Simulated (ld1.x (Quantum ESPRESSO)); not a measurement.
# Pseudopotential generation for Mg: TM, PBE

Task: generate the file, and judge it by its errors in other configurations, its logarithmic derivatives, its ghosts and its cutoff.

Program: ld1.x (Quantum ESPRESSO) 7.5. Reference atom: PBE, scalar-relativistic, spherical and spin-unpolarised. All values are calculated.

1 further run of the same task is left out (it didn't finish).

## Step 1: Settings

Typed settings, in words:

```
element                        : magnesium (Mg, Z = 12)
type                           : norm-conserving Troullier–Martins (Kleinman–Bylander form)
frozen core                    : [He]
valence charge                 : 10
reference configuration        : 2s2 2p6 3s1 3p0 (charge +1)
partial waves                  : 2s (bound): rc 1.30 bohr; 2p (bound): rc 1.25 bohr
occupied shells without a wave : 3s
local potential                : the p channel
core correction                : Bessel-smoothed model core, default radius (core density twice the valence density)
```

The nodes and maxima of the atom's own shells, from an earlier all-electron run, set the scale for the radii.

All-electron outer shells of the reference configuration (PBE, scalar-relativistic, ld1.x):

```csv
shell,level (eV),outermost node (bohr),outermost maximum (bohr)
1s,-1268.87,–,0.09
2s,-88.91,0.18,0.54
2p,-55.68,–,0.48
3s,-11.38,0.89,2.35
3p,-7.05,0.94,2.90
3d,-2.83,–,4.72
```

## Step 2: The generation run

Contents of Mg.in:

```
 &input
   title='Mg', zed=12., rel=1, dft='PBE', iswitch=3,
   config='[Ne] 3s1 3p0',
   nld=2, rlderiv=1.40, eminld=-9.0, emaxld=5.0, deld=0.04
 /
 &inputp
   pseudotype=2, tm=.true., lloc=1,
   nlcc=.true., new_core_ps=.true.,
   file_pseudopw='Mg.UPF', file_wfcaegen='ae.wfc', file_wfcncgen='nc.wfc', file_beta='beta', file_chi='chi'
 /
2
2S  1  0   2.00   0.00  1.30  1.30  0.0
2P  2  1   6.00   0.00  1.25  1.25  0.0
 &test
   configts(1)='2s2 2p6 3s1 3p0'
 /
```

Launch:

```
$ ld1.x < Mg.in > Mg.out
```

Output in Mg.out (without the banner and most projector matrices):

```text
     Program LD1 v.7.5
     --------------------------- All-electron run ----------------------------

     Mg
     scalar relativistic calculation

     atomic number is 12.00
     dft =PBE   lsd =0 sic =0 latt =0  beta=0.20 tr2=1.0E-14
     Exchange-correlation= PBE
                           (   1   4   3   4   0   0   0)
     mesh =1129 r(mesh) = 100.99726 a.u. xmin = -7.00 dx = 0.01250
     1 Ry =  13.60569312 eV, c = 137.03599908

     n l     nl                  e(Ry)          e(Ha)          e(eV)
     1 0     1S 1( 2.00)       -93.2602       -46.6301     -1268.8700
     2 0     2S 1( 2.00)        -6.5351        -3.2676       -88.9147
     2 1     2P 1( 6.00)        -4.0921        -2.0460       -55.6758
     3 0     3S 1( 1.00)        -0.8363        -0.4181       -11.3780
     3 1     3P 1( 0.00)        -0.5180        -0.2590        -7.0479

     final scf error:  9.9E-15 reached in  28 iterations

     Etot =    -399.975562 Ry,    -199.987781 Ha,   -5441.944747 eV

     Ekin =     400.468939 Ry,     200.234469 Ha,    5448.657487 eV
     Encl =    -952.486877 Ry,    -476.243438 Ha,  -12959.244151 eV
     Eh   =     184.339015 Ry,      92.169507 Ha,    2508.060065 eV
     Exc  =     -32.296638 Ry,     -16.148319 Ha,    -439.418147 eV

     normalization and overlap integrals

     s(1S/1S) =  1.000000  <r> =   0.1306  <r2> =    0.0230  r(max) =   0.0854
     s(2S/2S) =  1.000000  <r> =   0.6965  <r2> =    0.5842  r(max) =   0.5434
     s(2P/2P) =  1.000000  <r> =   0.6877  <r2> =    0.6072  r(max) =   0.4796
     s(3S/3S) =  1.000000  <r> =   2.7935  <r2> =    9.0124  r(max) =   2.3457
     s(3P/3P) =  1.000000  <r> =   3.5035  <r2> =   14.2786  r(max) =   2.9011

     ------------------------ End of All-electron run ------------------------

     --------------------- Generating NC pseudopotential ---------------------

      Generating local pot.: lloc=1, matching radius rcloc =   1.2500

      Computing core charge for nlcc:

       r > 0.19 : true rho core
      Core charge pseudized with two Bessel functions
      Integrated core pseudo-charge :   2.58

      Wfc   2S  rcut= 1.304  Using Troullier-Martins method

     ------------------- End of pseudopotential generation -------------------

     [... the all-electron block is printed once more ...]


     Computing logarithmic derivative in   1.39635

       Warning: n=1, l=0 expected 0 nodes, found 1
       Setting wfc to zero for this iteration
       (This warning will only be printed once per wavefunction)

     Computing logarithmic derivative in   1.39635
     Computing the partial wave expansion
     R is outside the sphere for l=    0 j= 0.00
       no projector for channel:   1

     ---------------------- Testing the pseudopotential ----------------------

     Mg
     scalar relativistic calculation

     atomic number is 12.00   valence charge is 10.00
     dft =PBE   lsd =0 sic =0 latt =0  beta=0.20 tr2=1.0E-14
     mesh =1129 r(mesh) = 100.99726 xmin = -7.00 dx = 0.01250

     n l     nl             e AE (Ry)        e PS (Ry)    De AE-PS (Ry)
     1 0     2S   1( 2.00)       -6.53511       -6.53511       -0.00000
     2 1     2P   1( 6.00)       -4.09209       -4.09210        0.00000
     2 0     3S   1( 1.00)       -0.83627       -0.81504       -0.02123  !
     3 1     3P   1( 0.00)       -0.51801       -0.50397       -0.01404  !

     eps = 1.9E-15  iter = 19

     Etot =    -399.975562 Ry,    -199.987781 Ha,   -5441.944747 eV
     Etotps =  -132.418146 Ry,     -66.209073 Ha,   -1801.640654 eV

     Ekin =      80.692056 Ry,      40.346028 Ha,    1097.871351 eV
     Encl =    -289.224988 Ry,    -144.612494 Ha,   -3935.106433 eV
     Ehrt =      89.204805 Ry,      44.602403 Ha,    1213.693205 eV
     Ecxc =     -26.259436 Ry,     -13.129718 Ha,    -357.277833 eV
     (Ecc =      -9.272820 Ry,      -4.636410 Ha,    -126.163141 eV)
     Epseu=      13.169418 Ry,       6.584709 Ha,     179.179057 eV

     ---------------------- End of pseudopotential test ----------------------
```

It took 0.98 s on 1 thread, shared host. This counts the later configuration tests of the new file too.

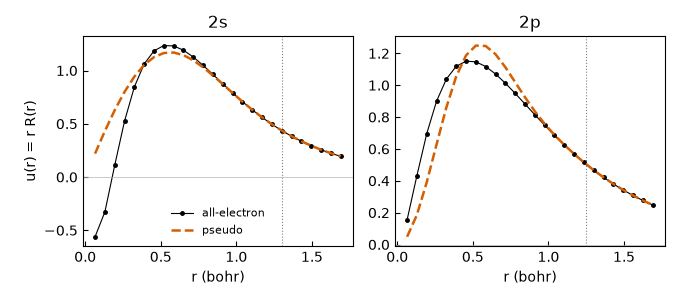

Bound waves of the atom and their pseudo partners (2s, 2p), with the matching radii dotted. The curves join 26 sampled radii.

## Step 3: Testing the new file in other configurations

Contents of Mg.test.in:

```
 &input
   title='Mg', zed=12., rel=1, dft='PBE', iswitch=2,
   config='[Ne] 3s1 3p0'
 /
 &test
   file_pseudo='Mg.UPF', nconf=8,
   configts(1)='2s2 2p6 3s1 3p0',
   configts(2)='2s2 2p6 3s2 3p0',
   configts(3)='2s2 2p6 3s0 3p0',
   configts(4)='2s2 2p6 3s1.5 3p0',
   configts(5)='2s1 2p6 3s2 3p0',
   configts(6)='2s2 2p6 3s1 3p1',
   configts(7)='2s2 2p5 3s2 3p0',
   configts(8)='2s2 2p6 3s0 3p2'
 /
```

Launch:

```
$ ld1.x < Mg.test.in > Mg.test.out
```

Mg.test.out, the pseudopotential blocks, each with the warnings that came before it:

```text
     Warning: n=1, l=0 expected 0 nodes, found 1
     ---------------------- Testing the pseudopotential ----------------------

     Mg
     scalar relativistic calculation

     atomic number is 12.00   valence charge is 10.00
     dft =PBE   lsd =0 sic =0 latt =0  beta=0.20 tr2=1.0E-14
     mesh =1129 r(mesh) = 100.99726 xmin = -7.00 dx = 0.01250

     n l     nl             e AE (Ry)        e PS (Ry)    De AE-PS (Ry)
     1 0     2S   1( 2.00)       -6.53511       -6.53511       -0.00000
     2 1     2P   1( 6.00)       -4.09209       -4.09210        0.00000
     2 0     3S   1( 1.00)       -0.83627       -0.81504       -0.02123  !
     3 1     3P   1( 0.00)       -0.51801       -0.50397       -0.01404  !

     eps = 1.9E-15  iter = 19

     Etot =    -399.975562 Ry,    -199.987781 Ha,   -5441.944747 eV
     Etotps =  -132.418146 Ry,     -66.209073 Ha,   -1801.640654 eV

     Ekin =      80.692056 Ry,      40.346028 Ha,    1097.871351 eV
     Encl =    -289.224988 Ry,    -144.612494 Ha,   -3935.106433 eV
     Ehrt =      89.204805 Ry,      44.602403 Ha,    1213.693205 eV
     Ecxc =     -26.259436 Ry,     -13.129718 Ha,    -357.277833 eV
     (Ecc =      -9.272820 Ry,      -4.636410 Ha,    -126.163141 eV)
     Epseu=      13.169418 Ry,       6.584709 Ha,     179.179057 eV

     ---------------------- End of pseudopotential test ----------------------

     ---------------------- Testing the pseudopotential ----------------------

     Mg
     [...]
     n l     nl             e AE (Ry)        e PS (Ry)    De AE-PS (Ry)
     1 0     2S   1( 2.00)       -5.86852       -5.87939        0.01087  !
     2 1     2P   1( 6.00)       -3.42605       -3.43784        0.01179  !
     2 0     3S   1( 2.00)       -0.34584       -0.31767       -0.02818  !
     3 1     3P   1( 0.00)       -0.09776       -0.07884       -0.01891  !

     eps = 6.6E-15  iter = 23

     Etot =    -400.560618 Ry,    -200.280309 Ha,   -5449.904849 eV
     Etotps =  -132.976901 Ry,     -66.488451 Ha,   -1809.242914 eV
     dEtot_ae =      -0.585057 Ry
     dEtot_ps =      -0.558756 Ry,   Delta E=      -0.026301 Ry

     [...]
     ---------------------- End of pseudopotential test ----------------------

     ---------------------- Testing the pseudopotential ----------------------

     Mg
     [...]
     n l     nl             e AE (Ry)        e PS (Ry)    De AE-PS (Ry)
     1 0     2S   1( 2.00)       -7.34754       -7.33677       -0.01077  !
     2 1     2P   1( 6.00)       -4.90276       -4.89090       -0.01186  !
     2 0     3S   1( 0.00)       -1.34541       -1.38322        0.03781  !
     3 1     3P   1( 0.00)       -0.94730       -1.01238        0.06508  !

     eps = 1.5E-15  iter = 19

     Etot =    -398.871176 Ry,    -199.435588 Ha,   -5426.918820 eV
     Etotps =  -131.323401 Ry,     -65.661700 Ha,   -1786.745892 eV
     dEtot_ae =       1.104385 Ry
     dEtot_ps =       1.094745 Ry,   Delta E=       0.009640 Ry

     [...]
     ---------------------- End of pseudopotential test ----------------------

     ---------------------- Testing the pseudopotential ----------------------

     Mg
     [...]
     n l     nl             e AE (Ry)        e PS (Ry)    De AE-PS (Ry)
     1 0     2S   1( 2.00)       -6.18174       -6.18648        0.00474
     2 1     2P   1( 6.00)       -3.73906       -3.74436        0.00530  !
     2 0     3S   1( 1.50)       -0.58208       -0.55496       -0.02712  !
     3 1     3P   1( 0.00)       -0.29702       -0.27738       -0.01965  !

     eps = 6.4E-15  iter = 23

     Etot =    -400.329531 Ry,    -200.164766 Ha,   -5446.760749 eV
     Etotps =  -132.759813 Ry,     -66.379907 Ha,   -1806.289280 eV
     dEtot_ae =      -0.353970 Ry
     dEtot_ps =      -0.341668 Ry,   Delta E=      -0.012302 Ry

     [...]
     ---------------------- End of pseudopotential test ----------------------

     ---------------------- Testing the pseudopotential ----------------------

     Mg
     [...]
     n l     nl             e AE (Ry)        e PS (Ry)    De AE-PS (Ry)
     1 0     2S   1( 1.00)       -7.61916       -7.71683        0.09767  !
     2 1     2P   1( 6.00)       -5.19258       -5.24246        0.04988  !
     2 0     3S   1( 2.00)       -1.04357       -1.00316       -0.04041  !
     3 1     3P   1( 0.00)       -0.65925       -0.61615       -0.04310  !

     eps = 3.2E-16  iter = 15

     Etot =    -393.837640 Ry,    -196.918820 Ha,   -5358.434074 eV
     Etotps =  -126.201239 Ry,     -63.100619 Ha,   -1717.055323 eV
     dEtot_ae =       6.137921 Ry
     dEtot_ps =       6.216907 Ry,   Delta E=      -0.078986 Ry

     [...]
     ---------------------- End of pseudopotential test ----------------------

     ---------------------- Testing the pseudopotential ----------------------

     Mg
     [...]
     n l     nl             e AE (Ry)        e PS (Ry)    De AE-PS (Ry)
     1 0     2S   1( 2.00)       -6.02101       -6.03512        0.01411  !
     2 1     2P   1( 6.00)       -3.57762       -3.59235        0.01473  !
     2 0     3S   1( 1.00)       -0.41683       -0.39257       -0.02426  !
     3 1     3P   1( 1.00)       -0.15220       -0.13263       -0.01957  !

     eps = 2.6E-15  iter = 20

     Etot =    -400.304013 Ry,    -200.152006 Ha,   -5446.413551 eV
     Etotps =  -132.727238 Ry,     -66.363619 Ha,   -1805.846073 eV
     dEtot_ae =      -0.328451 Ry
     dEtot_ps =      -0.309093 Ry,   Delta E=      -0.019358 Ry

     [...]
     ---------------------- End of pseudopotential test ----------------------

     ---------------------- Testing the pseudopotential ----------------------

     Mg
     [...]
     n l     nl             e AE (Ry)        e PS (Ry)    De AE-PS (Ry)
     1 0     2S   1( 2.00)       -7.64802       -7.68503        0.03701  !
     2 1     2P   1( 5.00)       -5.23439       -5.21849       -0.01590  !
     2 0     3S   1( 2.00)       -1.04395       -1.00103       -0.04292  !
     3 1     3P   1( 0.00)       -0.66056       -0.61583       -0.04474  !

     eps = 6.4E-15  iter = 21

     Etot =    -396.257874 Ry,    -198.128937 Ha,   -5391.363029 eV
     Etotps =  -128.671629 Ry,     -64.335814 Ha,   -1750.666694 eV
     dEtot_ae =       3.717688 Ry
     dEtot_ps =       3.746517 Ry,   Delta E=      -0.028829 Ry

     [...]
     ---------------------- End of pseudopotential test ----------------------

     ---------------------- Testing the pseudopotential ----------------------

     Mg
     [...]
     n l     nl             e AE (Ry)        e PS (Ry)    De AE-PS (Ry)
     1 0     2S   1( 2.00)       -6.15736       -6.17344        0.01608  !
     2 1     2P   1( 6.00)       -3.71288       -3.72925        0.01638  !
     2 0     3S   1( 0.00)       -0.47341       -0.45110       -0.02231  !
     3 1     3P   1( 2.00)       -0.19565       -0.17486       -0.02078  !

     eps = 1.0E-15  iter = 17

     Etot =    -400.032668 Ry,    -200.016334 Ha,   -5442.721724 eV
     Etotps =  -132.458833 Ry,     -66.229416 Ha,   -1802.194229 eV
     dEtot_ae =      -0.057107 Ry
     dEtot_ps =      -0.040687 Ry,   Delta E=      -0.016420 Ry

     [...]
     ---------------------- End of pseudopotential test ----------------------
```

Energies count from the reference configuration 2s2 2p6 3s1 3p0; the error is all-electron less pseudo.

| valence configuration | charge | ΔE all-electron (eV) | error AE − PS (meV) |
| --- | --- | --- | --- |
| 2s2 2p6 3s2 3p0 | 0 | -7.960 | -358 |
| 2s2 2p6 3s0 3p0 | +2 | 15.026 | +131 |
| 2s2 2p6 3s1.5 3p0 | +0.5 | -4.816 | -167 |
| 2s1 2p6 3s2 3p0 | +1 | 83.511 | -1075 |
| 2s2 2p6 3s1 3p1 | 0 | -4.469 | -263 |
| 2s2 2p5 3s2 3p0 | +1 | 50.582 | -392 |
| 2s2 2p6 3s0 3p2 | 0 | -0.777 | -223 |

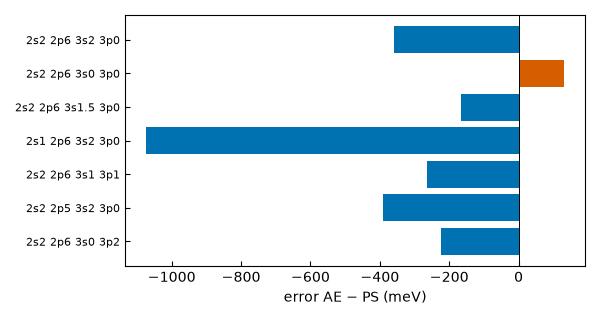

Error of the potential in each test configuration.

## Step 4: Scattering by logarithmic derivatives

Taken from the files of the generation run. The phase is arctan(r·u′/u) with u = r·R, unwrapped, with energies in Ry. A pole is an energy at which the radial function vanishes at the test radius. The pseudo phase is shifted by a multiple of π to meet the all-electron one at the reference energy. Levels narrower than the energy grid can be missing from the poles. The last column is the largest difference on the grid between −1 and +1 Ry.

| channel | radius (bohr) | reference (Ry) | poles AE | poles PS | window around the reference with phases within 0.05 rad (Ry) | largest difference near zero (rad) |
| --- | --- | --- | --- | --- | --- | --- |
| s | 1.40 | -6.54 | -5.92 | -5.91 | below 0.0 | 0.080 |
| p | 1.40 | -4.09 | -3.44 | -3.42 | below -0.1 | 0.085 |

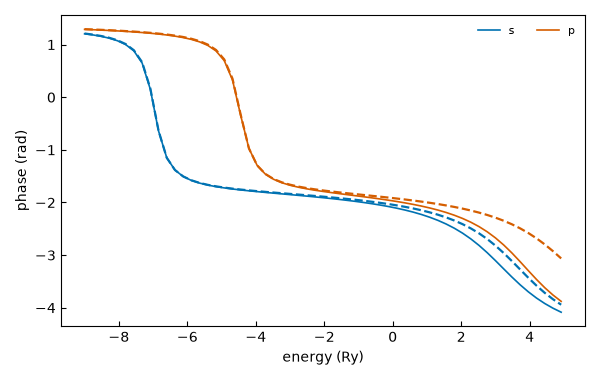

Phases by channel: all-electron solid, pseudo dashed.

## Step 5: Cutoff and ghost test in a Bessel basis

A separate test, outside the generator: the pseudo-atom's Hamiltonian at the reference potential is diagonalised in spherical Bessel functions j_l(qr) that vanish at 20 bohr, with q² up to the cutoff.

All-electron valence levels (Ry): 2s -6.5351, 3s -0.8363, 2p -4.0921, 3p -0.5180. The lowest levels of each channel (Ry) by cutoff; the last column sums, over occupied levels, occupation times the distance from the level at 400 Ry. A positive value at high cutoff is not a bound level.

```
cutoff (Ry)     s #1     s #2     p #1     p #2     d #1     f #1  Σ f·Δε (mRy)
          8  -5.0669  -0.7041  -0.9677  -0.2607  -0.2055  -0.0565       21793.5
         18  -6.3030  -0.7978  -1.4662  -0.3406  -0.2063  -0.0565       16237.1
         30  -6.5087  -0.8107  -2.3317  -0.4222  -0.2065  -0.0565       10619.2
         50  -6.5344  -0.8135  -3.5025  -0.4809  -0.2068  -0.0565        3540.7
         80  -6.5348  -0.8147  -4.0406  -0.5013  -0.2070  -0.0565         309.7
        120  -6.5351  -0.8150  -4.0912  -0.5039  -0.2071  -0.0565           5.7
        180  -6.5351  -0.8150  -4.0917  -0.5040  -0.2071  -0.0565           2.5
        230  -6.5351  -0.8150  -4.0920  -0.5040  -0.2071  -0.0565           0.5
        300  -6.5351  -0.8150  -4.0921  -0.5040  -0.2071  -0.0565           0.0
        400  -6.5351  -0.8150  -4.0921  -0.5040  -0.2071  -0.0565           0.0
```

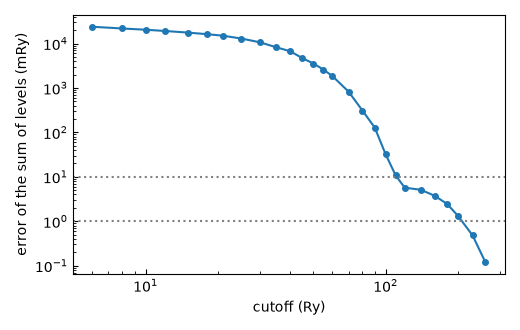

Occupation-weighted error of the valence levels against the cutoff; the dotted lines mark 10 and 1 mRy.

The sum stays within 10 mRy from 120 Ry and within 1 mRy from 230 Ry. The sum leaves out empty levels, which can need more. Ghost test: no level below the all-electron spectrum of its channel (s, p, d, f tested).

## Step 6: Summary of results

```
                                                quantity                           value
               cutoffs for 10 and 1 mRy, occupied levels               120 Ry and 230 Ry
                                            bound ghosts                      none found
                       largest miss of a reference level                    289 meV (3s)
                            largest test error (AE − PS)  -1075 meV, for 2s1 2p6 3s2 3p0
largest phase difference near zero energy, channels read                       0.085 rad
```

In words: Already in the reference configuration the 3s level is off by 289 meV; it has no partial wave or projector of its own. By total energies transferability is poor: the largest error is 1075 meV on 83.5 eV, for 2s1 2p6 3s2 3p0. That test lies far up in energy; among those under 40 eV, nearer to bonding, the largest error is 358 meV. By its cutoff, 120 Ry for the looser tolerance, it is hard. The slowest occupied level is 2p: taken alone it needs 120 Ry to come within 1 mRy, against 60 Ry for 3s. The Bessel-basis test finds no level below the valence levels. Near zero energy the largest phase difference among the channels read is 0.08 rad, in the p channel.
